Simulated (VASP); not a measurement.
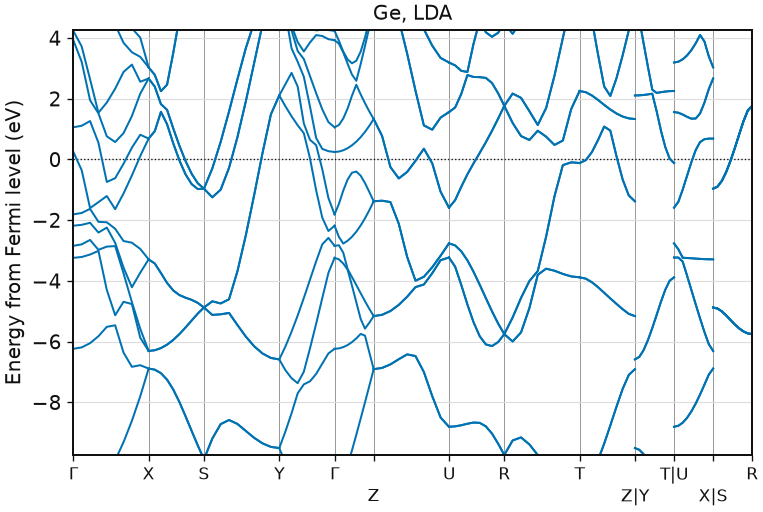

Band structure. Energies are counted from the Fermi level.

This input was run:

POSCAR:
```
Ge                                      
1.0
    4.0393603286      0.0000000000      0.0000000000
    0.0000000000      5.7125181600      0.0000000000
    0.0000000000      0.0000000000      2.9672943023
  Ge            
     4
Direct
     0.0000000000000000    0.9604980710649001    0.0000000000000000
     0.5000000000000000    0.4604980710649004    0.5000000000000000
     0.0000000000000000    0.2895019289350996    0.5000000000000000
     0.5000000000000000    0.7895019289350999    0.0000000000000000
```

INCAR.step1:
```
SYSTEM = Ge
PREC     = Accurate       ! precision mode
ENCUT    = 220            ! plane-wave cutoff, eV
EDIFF    = 1E-6           ! SCF threshold, eV
ISMEAR   = 0              ! smearing method
SIGMA    = 0.02           ! smearing width, eV
LREAL    = .FALSE.        ! projectors in reciprocal space
LASPH    = .TRUE.         ! aspherical terms in the spheres
NELM     = 100            ! most SCF steps
ALGO     = Fast           ! electronic algorithm
ISIF     = 2              ! what is computed and relaxed
LWAVE    = .FALSE.        ! write WAVECAR
LCHARG   = .TRUE.         ! write CHGCAR
NBANDS   = 36             ! bands
```

KPOINTS.step1:
```
Automatic mesh
0
G
  3 2 3
  0 0 0
```

INCAR.step2:
```
SYSTEM = Ge
PREC     = Accurate       ! precision mode
ENCUT    = 220            ! plane-wave cutoff, eV
EDIFF    = 1E-6           ! SCF threshold, eV
ISMEAR   = 0              ! smearing method
SIGMA    = 0.05           ! smearing width, eV
LREAL    = .FALSE.        ! projectors in reciprocal space
LASPH    = .TRUE.         ! aspherical terms in the spheres
NELM     = 100            ! most SCF steps
ALGO     = Fast           ! electronic algorithm
ISIF     = 2              ! what is computed and relaxed
LWAVE    = .FALSE.        ! write WAVECAR
LCHARG   = .FALSE.        ! write CHGCAR
NBANDS   = 36             ! bands
ICHARG   = 11             ! starting density
```

KPOINTS.step2:
```
path GXSYGZURTZ,YT,UX,SR
10
line-mode
reciprocal
 0.0000000000  0.0000000000  0.0000000000  G
 0.0000000000  0.0000000000  0.5000000000  X

 0.0000000000  0.0000000000  0.5000000000  X
 0.5000000000  0.0000000000  0.5000000000  S

 0.5000000000  0.0000000000  0.5000000000  S
 0.5000000000  0.0000000000  0.0000000000  Y

 0.5000000000  0.0000000000  0.0000000000  Y
 0.0000000000  0.0000000000  0.0000000000  G

 0.0000000000  0.0000000000  0.0000000000  G
 0.0000000000  0.5000000000  0.0000000000  Z

 0.0000000000  0.5000000000  0.0000000000  Z
 0.0000000000  0.5000000000  0.5000000000  U

 0.0000000000  0.5000000000  0.5000000000  U
 0.5000000000  0.5000000000  0.5000000000  R

 0.5000000000  0.5000000000  0.5000000000  R
 0.5000000000  0.5000000000  0.0000000000  T

 0.5000000000  0.5000000000  0.0000000000  T
 0.0000000000  0.5000000000  0.0000000000  Z

 0.5000000000  0.0000000000  0.0000000000  Y
 0.5000000000  0.5000000000  0.0000000000  T

 0.0000000000  0.5000000000  0.5000000000  U
 0.0000000000  0.0000000000  0.5000000000  X

 0.5000000000  0.0000000000  0.5000000000  S
 0.5000000000  0.5000000000  0.5000000000  R
```

System: Ge, space group Imma (No. 74), 4 atoms in the cell.

Computed with VASP 6.6.1: LDA, VASP PAW LDA potentials, recommended, no spin polarisation, no spin-orbit coupling, 3×2×3 k mesh, Gaussian smearing of 0.02 eV.

**Does this material conduct, going by its bands?**

A metal: 6 bands cross the Fermi level along this path.

**Which levels at Γ lie nearest to the Fermi level?**

At Γ the nearest levels lie 1.81 eV below and 0.25 eV above the Fermi level.

The k mesh is coarse (spacing up to 0.71 Å⁻¹), so the values aren't converged. The cell as given lies far from equilibrium. The cell holds more than one primitive cell, or nearly so, which folds the bands; the labels belong to the zone of this cell. This isn't the form of Ge at room conditions, which is diamond.

Run time: the LDA band structure behind this (4 atoms in its input) needed 22 s of wall time on one MPI rank of Intel Xeon 6975P-C (Granite Rapids). Command: `mpirun -np 1 vasp_std > vasp.out`. The host was shared with other jobs, which can slow a run.
